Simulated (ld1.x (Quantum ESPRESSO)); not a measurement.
**Bismuth: generating and testing a PAW potential**

Do these settings give a usable potential? It is generated, then checked for transferability, scattering, ghosts and hardness.

The numbers are computed with ld1.x (Quantum ESPRESSO) 7.5 (PBE, scalar-relativistic, spin-unpolarised reference atom).

### 1 Starting point

The settings as typed:

```json
{
  "element": "bismuth (Bi, Z = 83)",
  "type": "PAW",
  "frozen core": "[Xe] 4f14",
  "valence charge": "15",
  "reference configuration": "5d10 6s2 6p3",
  "partial waves": "6s (bound): rcut 1.65, rcutus 2.20 bohr; 6s channel at 1.95 Ry: rcut 1.65, rcutus 2.20 bohr; 6p (bound): rcut 1.85, rcutus 2.00 bohr; 6p channel at 2.45 Ry: rcut 1.85, rcutus 2.00 bohr; 5d (bound): rcut 2.15, rcutus 2.30 bohr; 5d channel at -0.65 Ry: rcut 2.15, rcutus 2.30 bohr",
  "local potential": "all-electron potential smoothed inside 1.55 bohr (lloc = -1)",
  "core correction": "Bessel-smoothed model core inside 1.55 bohr",
  "augmentation charge": "BESSEL, radius 1.45 bohr"
}
```

An earlier all-electron run gives the scale for the radii.

All-electron outer shells of the reference configuration (PBE, scalar-relativistic, ld1.x):

| shell | level (eV) | outermost node (bohr) | outermost maximum (bohr) |
| --- | --- | --- | --- |
| 4f | -152.59 | – | 0.34 |
| 5p | -95.86 | 0.48 | 0.86 |
| 5d | -27.08 | 0.51 | 1.03 |
| 6s | -14.48 | 0.98 | 1.88 |
| 6p | -4.57 | 1.14 | 2.44 |

### 2 Generation

Bi.in

```
 &input
   title='Bi', zed=83., rel=1, dft='PBE', iswitch=3,
   config='[Xe] 4f14 5d10 6s2 6p3',
   nld=3, rlderiv=2.50, eminld=-4.0, emaxld=5.0, deld=0.02
 /
 &inputp
   pseudotype=3, lpaw=.true., tm=.true., lloc=-1, rcloc=1.55,
   nlcc=.true., new_core_ps=.true., rcore=1.55,
   which_augfun='BESSEL', rmatch_augfun=1.45,
   file_pseudopw='Bi.UPF', file_wfcaegen='ae.wfc', file_wfcncgen='nc.wfc', file_beta='beta', file_chi='chi', file_wfcusgen='us.wfc'
 /
6
6S  1  0   2.00   0.00  1.65  2.20  0.0
6S  1  0   0.00   1.95  1.65  2.20  0.0
6P  2  1   3.00   0.00  1.85  2.00  0.0
6P  2  1   0.00   2.45  1.85  2.00  0.0
5D  3  2  10.00   0.00  2.15  2.30  0.0
5D  3  2   0.00  -0.65  2.15  2.30  0.0
 &test
   configts(1)='5d10 6s2 6p3'
 /
```

Run with:

```console
ld1.x < Bi.in > Bi.out
```

Output in Bi.out (without the banner and most projector matrices):

```text
     Program LD1 v.7.5
     --------------------------- All-electron run ----------------------------

     Bi
     scalar relativistic calculation

     atomic number is 83.00
     dft =PBE   lsd =0 sic =0 latt =0  beta=0.20 tr2=1.0E-14
     Exchange-correlation= PBE
                           (   1   4   3   4   0   0   0)
     mesh =1283 r(mesh) = 100.09897 a.u. xmin = -7.00 dx = 0.01250
     1 Ry =  13.60569312 eV, c = 137.03599908

     n l     nl                  e(Ry)          e(Ha)          e(eV)
     1 0     1S 1( 2.00)     -6665.5073     -3332.7537    -90688.8472
     2 0     2S 1( 2.00)     -1197.5885      -598.7943    -16294.0217
     2 1     2P 1( 6.00)     -1024.1629      -512.0815    -13934.4465
     3 0     3S 1( 2.00)      -289.0843      -144.5421     -3933.1922
     3 1     3P 1( 6.00)      -239.5522      -119.7761     -3259.2741
     4 0     4S 1( 2.00)       -66.3549       -33.1775      -902.8047
     4 1     4P 1( 6.00)       -50.1307       -25.0653      -682.0624
     3 2     3D 1(10.00)      -189.8837       -94.9419     -2583.5000
     5 0     5S 1( 2.00)       -11.5973        -5.7987      -157.7897
     5 1     5P 1( 6.00)        -7.0454        -3.5227       -95.8579
     4 2     4D 1(10.00)       -31.6089       -15.8044      -430.0605
     4 3     4F 1(14.00)       -11.2154        -5.6077      -152.5933
     5 2     5D 1(10.00)        -1.9905        -0.9953       -27.0822
     6 0     6S 1( 2.00)        -1.0640        -0.5320       -14.4766
     6 1     6P 1( 3.00)        -0.3359        -0.1680        -4.5707

     final scf error:  3.7E-15 reached in  29 iterations

     Etot =  -43061.551493 Ry,  -21530.775746 Ha, -585882.255012 eV

     Ekin =   48864.622193 Ry,   24432.311096 Ha,  664837.054127 eV
     Encl = -107661.855134 Ry,  -53830.927567 Ha,-1464814.162009 eV
     Eh   =   16524.784288 Ry,    8262.392144 Ha,  224831.143949 eV
     Exc  =    -789.102840 Ry,    -394.551420 Ha,  -10736.291080 eV

     normalization and overlap integrals

     s(1S/1S) =  1.000000  <r> =   0.0158  <r2> =    0.0003  r(max) =   0.0096
     s(2S/2S) =  1.000000  <r> =   0.0665  <r2> =    0.0052  r(max) =   0.0561
     s(2P/2P) =  1.000000  <r> =   0.0605  <r2> =    0.0045  r(max) =   0.0471
     s(3S/3S) =  1.000000  <r> =   0.1716  <r2> =    0.0337  r(max) =   0.1582
     s(3P/3P) =  1.000000  <r> =   0.1737  <r2> =    0.0350  r(max) =   0.1582
     s(4S/4S) =  1.000000  <r> =   0.3770  <r2> =    0.1603  r(max) =   0.3565
     s(4P/4P) =  1.000000  <r> =   0.4026  <r2> =    0.1841  r(max) =   0.3748
     s(3D/3D) =  1.000000  <r> =   0.1575  <r2> =    0.0290  r(max) =   0.1295
     s(5S/5S) =  1.000000  <r> =   0.8309  <r2> =    0.7730  r(max) =   0.7739
     s(5P/5P) =  1.000000  <r> =   0.9481  <r2> =    1.0130  r(max) =   0.8553
     s(4D/4D) =  1.000000  <r> =   0.4225  <r2> =    0.2059  r(max) =   0.3795
     s(4F/4F) =  1.000000  <r> =   0.4410  <r2> =    0.2322  r(max) =   0.3434
     s(5D/5D) =  1.000000  <r> =   1.2346  <r2> =    1.7660  r(max) =   1.0316
     s(6S/6S) =  1.000000  <r> =   2.1725  <r2> =    5.3476  r(max) =   1.8798
     s(6P/6P) =  1.000000  <r> =   3.0603  <r2> =   10.8777  r(max) =   2.4441

     ------------------------ End of All-electron run ------------------------

     --------------------- Generating PAW atomic setup --------------------

      Generating local potential from pseudized AE potential:
      Matching radius rcloc =   1.5500

      Local pseudo, rcloc= 1.539 Estimated cut-off energy=    10.66 Ry

      Computing core charge for nlcc:

       r > 1.56 : true rho core
      Core charge pseudized with two Bessel functions
      Integrated core pseudo-charge :   8.56
      Wfc-us  6S rcutus= 2.184  Estimated cut-off energy=     9.94 Ry
      Wfc-us  6S rcutus= 2.184  Estimated cut-off energy=    17.25 Ry
      Wfc-us  6P rcutus= 1.976  Estimated cut-off energy=    18.10 Ry
      Wfc-us  6P rcutus= 1.976  Estimated cut-off energy=    21.96 Ry
      Wfc-us  5D rcutus= 2.296  Estimated cut-off energy=    23.39 Ry
      Wfc-us  5D rcutus= 2.296  Estimated cut-off energy=    40.29 Ry

     Required augmentation: BESSEL   radius:    1.450000
     Suggested rho cutoff for augmentation:  46.33 Ry

     Estimated PAW energy = -906.093552 Ryd

     The PAW screened D coefficients
     4.70837     4.27558     0.00000     0.00000     0.00000     0.00000
     4.27558     3.98915     0.00000     0.00000     0.00000     0.00000
     0.00000     0.00000     0.34729     0.60877     0.00000     0.00000
     0.00000     0.00000     0.60877     1.05716     0.00000     0.00000
     0.00000     0.00000     0.00000     0.00000    -1.63514     0.26133
     0.00000     0.00000     0.00000     0.00000     0.26133    -0.19311

     The PAW descreened D coefficients (US)
    -0.90081    -0.58704     0.00000     0.00000     0.00000     0.00000
    -0.58704    -0.24562     0.00000     0.00000     0.00000     0.00000
     0.00000     0.00000     0.52763     0.61738     0.00000     0.00000
     0.00000     0.00000     0.61738     0.70871     0.00000     0.00000
     0.00000     0.00000     0.00000     0.00000    10.73260    -1.32714
     0.00000     0.00000     0.00000     0.00000    -1.32714   -16.96845

     ------------------- End of pseudopotential generation -------------------

     [... the all-electron block is printed once more ...]


     Computing logarithmic derivative in   2.49036
     Computing logarithmic derivative in   2.49036
     Computing the partial wave expansion
     R is outside the sphere for l=    0 j= 0.00
     R is outside the sphere for l=    0 j= 0.00
     R is outside the sphere for l=    1 j= 0.00
     R is outside the sphere for l=    1 j= 0.00
     R is outside the sphere for l=    2 j= 0.00
     R is outside the sphere for l=    2 j= 0.00

     ---------------------- Testing the pseudopotential ----------------------

     Bi
     scalar relativistic calculation

     atomic number is 83.00   valence charge is 15.00
     dft = SLA  PW   PBX  PBC   lsd =0 sic =0 latt =0  beta=0.20 tr2=1.0E-14
     mesh =1283 r(mesh) = 100.09897 xmin = -7.00 dx = 0.01250

     n l     nl             e AE (Ry)        e PS (Ry)    De AE-PS (Ry)
     3 2     5D   1(10.00)       -1.99050       -1.99048       -0.00002
     1 0     6S   1( 2.00)       -1.06401       -1.06403        0.00002
     2 1     6P   1( 3.00)       -0.33594       -0.33594       -0.00000

     eps = 3.7E-15  iter =  8

     Etot =  -43061.551493 Ry,  -21530.775746 Ha, -585882.255012 eV
     Etotps =  -906.093455 Ry,    -453.046727 Ha,  -12328.029488 eV

     Ekin =     297.035935 Ry,     148.517968 Ha,    4041.379779 eV
     Encl =    -537.910528 Ry,    -268.955264 Ha,   -7318.645577 eV
     Ehrt =     123.883756 Ry,      61.941878 Ha,    1685.524368 eV
     Ecxc =    -789.102618 Ry,    -394.551309 Ha,  -10736.288058 eV
     (Ecc =     -14.055299 Ry,      -7.027649 Ha,    -191.232079 eV)

     ---------------------- End of pseudopotential test ----------------------
```

Run time: 1.8 s. Hardware: 1 thread of Neoverse-V1, shared host. This counts the later configuration tests of the new file too.

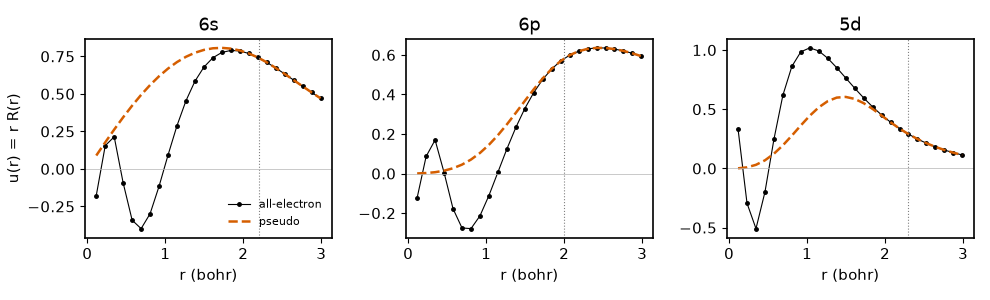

All-electron and pseudo partial waves (6s, 6p, 5d), with the matching radii dotted. The curves join 26 sampled radii, too few to resolve the innermost nodes.

### 3 Transferability test

Bi.test.in

```
 &input
   title='Bi', zed=83., rel=1, dft='PBE', iswitch=2,
   config='[Xe] 4f14 5d10 6s2 6p3'
 /
 &test
   file_pseudo='Bi.UPF', nconf=8,
   configts(1)='5d10 6s2 6p3',
   configts(2)='5d10 6s2 6p2',
   configts(3)='5d10 6s2 6p1',
   configts(4)='5d10 6s2 6p0',
   configts(5)='5d9 6s2 6p4',
   configts(6)='5d9 6s2 6p3',
   configts(7)='5d10 6s2 6p3.3',
   configts(8)='5d10 6s1 6p4'
 /
```

Run with:

```console
ld1.x < Bi.test.in > Bi.test.out
```

Bi.test.out, the pseudopotential blocks, shortened:

```text
     ---------------------- Testing the pseudopotential ----------------------

     Bi
     scalar relativistic calculation

     atomic number is 83.00   valence charge is 15.00
     dft =SLA  PW   PBX  PBC   lsd =0 sic =0 latt =0  beta=0.20 tr2=1.0E-14
     mesh =1283 r(mesh) = 100.09897 xmin = -7.00 dx = 0.01250

     n l     nl             e AE (Ry)        e PS (Ry)    De AE-PS (Ry)
     3 2     5D   1(10.00)       -1.99050       -1.99048       -0.00002
     1 0     6S   1( 2.00)       -1.06401       -1.06403        0.00002
     2 1     6P   1( 3.00)       -0.33594       -0.33594       -0.00000

     eps = 3.7E-15  iter =  8

     Etot =  -43061.551493 Ry,  -21530.775746 Ha, -585882.255013 eV
     Etotps =  -906.093455 Ry,    -453.046727 Ha,  -12328.029488 eV

     Ekin =     297.035936 Ry,     148.517968 Ha,    4041.379797 eV
     Encl =    -537.910530 Ry,    -268.955265 Ha,   -7318.645595 eV
     Ehrt =     123.883756 Ry,      61.941878 Ha,    1685.524369 eV
     Ecxc =    -789.102618 Ry,    -394.551309 Ha,  -10736.288059 eV
     (Ecc =     -14.055299 Ry,      -7.027649 Ha,    -191.232079 eV)

     ---------------------- End of pseudopotential test ----------------------

     ---------------------- Testing the pseudopotential ----------------------

     Bi
     [...]
     n l     nl             e AE (Ry)        e PS (Ry)    De AE-PS (Ry)
     3 2     5D   1(10.00)       -2.58649       -2.58718        0.00069
     1 0     6S   1( 2.00)       -1.62502       -1.62147       -0.00355
     2 1     6P   1( 2.00)       -0.84073       -0.84048       -0.00025

     eps = 1.8E-15  iter = 25

     Etot =  -43060.969920 Ry,  -21530.484960 Ha, -585874.342311 eV
     Etotps =  -905.511667 Ry,    -452.755833 Ha,  -12320.113855 eV
     dEtot_ae =       0.581573 Ry
     dEtot_ps =       0.581788 Ry,   Delta E=      -0.000215 Ry

     [...]
     ---------------------- End of pseudopotential test ----------------------

     ---------------------- Testing the pseudopotential ----------------------

     Bi
     [...]
     n l     nl             e AE (Ry)        e PS (Ry)    De AE-PS (Ry)
     3 2     5D   1(10.00)       -3.27313       -3.27517        0.00204
     1 0     6S   1( 2.00)       -2.25679       -2.23961       -0.01718  !
     2 1     6P   1( 1.00)       -1.41074       -1.40808       -0.00266

     eps = 8.2E-15  iter = 48

     Etot =  -43059.849300 Ry,  -21529.924650 Ha, -585859.095501 eV
     Etotps =  -904.391682 Ry,    -452.195841 Ha,  -12304.875686 eV
     dEtot_ae =       1.702193 Ry
     dEtot_ps =       1.701773 Ry,   Delta E=       0.000420 Ry

     [...]
     ---------------------- End of pseudopotential test ----------------------
```

5 tests gave no usable energy difference (5d10 6s2 6p0; 5d9 6s2 6p4; 5d9 6s2 6p3; 5d10 6s2 6p3.3; others); the test run stopped with "negative rho".

Excitation and ionisation energies from 5d10 6s2 6p3, with the error of the potential.

| valence configuration | charge | ΔE all-electron (eV) | error AE − PS (meV) |
| --- | --- | --- | --- |
| 5d10 6s2 6p2 | +1 | 7.913 | -2.9 |
| 5d10 6s2 6p1 | +2 | 23.160 | +5.7 |

### 4 Scattering by logarithmic derivatives

Taken from the files of the generation run. The phase is arctan(r·u′/u) with u = r·R, unwrapped, with energies in Ry. A pole is an energy at which the radial function vanishes at the test radius. The pseudo phase is shifted by a multiple of π to meet the all-electron one at the reference energy. Levels narrower than the energy grid can be missing from the poles. Left out: d, where the overlap operator is not positive , so their phases aren't trusted. The last column is the largest difference on the grid between −1 and +1 Ry.

| channel | radius (bohr) | reference (Ry) | poles AE | poles PS | window around the reference with phases within 0.05 rad (Ry) | largest difference near zero (rad) |
| --- | --- | --- | --- | --- | --- | --- |
| s | 2.49 | -1.06 | 0.41 | 0.41 | the whole range | 0.000 |
| p | 2.49 | -0.34 | 2.34 | -3.20, 2.34 | above -3.1 | 0.000 |

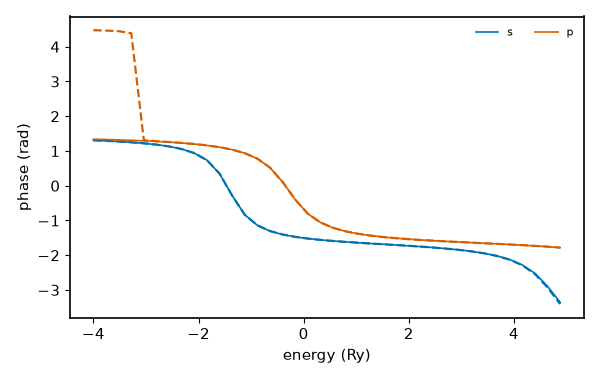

Phases by channel: all-electron solid, pseudo dashed.

### 5 Plane-wave convergence, by spherical Bessel functions

A separate test, outside the generator: the pseudo-atom's Hamiltonian at the reference potential is diagonalised in spherical Bessel functions j_l(qr) that vanish at 20 bohr, with q² up to the cutoff.

No cutoffs are read. The overlap operator is not positive in d (lowest eigenvalue -15.823), so the test is not defined there. Ghost test: ghost states, bound below the all-electron valence or empty levels of the same l: s at -134.8 eV, p at -43.1 eV (d not tested).

### 6 Outcome

| quantity | value |
| --- | --- |
| cutoffs | not determined |
| bound ghosts | s at -134.84 eV, p at -43.06 eV |
| largest test error (AE − PS) | +5.7 meV, for 5d10 6s2 6p1 (5 tests unsolved) |
| largest phase difference near zero energy, channels read | 0.000 rad |
| lowest eigenvalue of the overlap (Bessel basis) | -15.823 (d) |

In words: A bound ghost (s, p) makes it unfit for use: electrons can fall into a state that the atom doesn't have. The overlap operator is not positive definite in d, so a plane-wave run would break down once the basis is large enough. By total energies transferability is good where solved: the largest error is 5.7 meV on 23.2 eV, for 5d10 6s2 6p1. Atomic tests can pass in spite of a ghost, since they solve only for the levels asked. The test run broke off, so later configurations gave nothing; the verdict rests on few tests. No cutoffs are read. Near zero energy the phases of the channels with partial waves that could be evaluated agree within 0.001 rad.
